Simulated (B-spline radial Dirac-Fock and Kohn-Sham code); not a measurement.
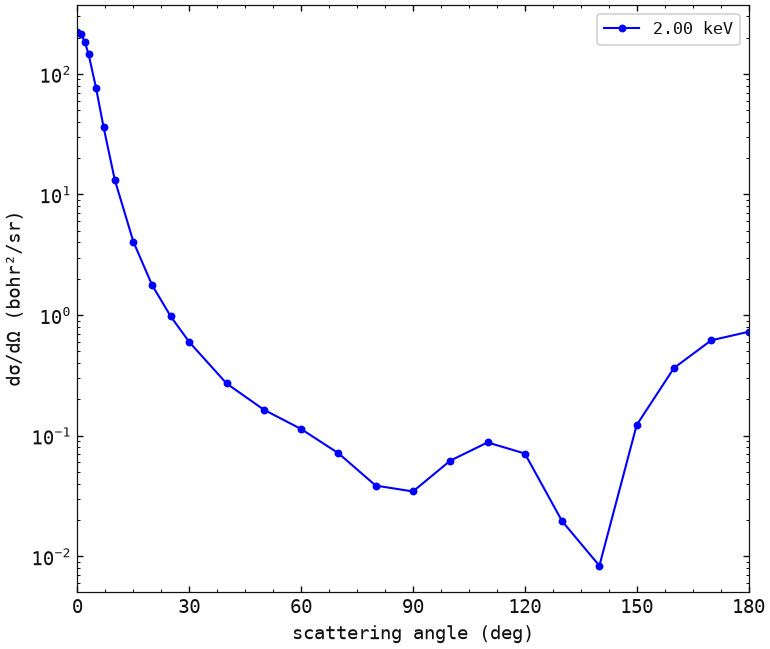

**Figure.** Differential cross section for elastic electron scattering against angle at 2.00 keV, computed at the marked angles. System: the radon atom. Method: Dirac partial waves in the static Dirac–Fock field with Furness–McCarthy exchange, no polarisation or absorption (computed with a radial B-spline solver).

What can be read from it?

At 2.00 keV the cross section is 223 bohr²/sr at 0°, 0.035 at 90° and 0.73 at 180°, with minima near 90° and 140°; the integral is 8.52 bohr².
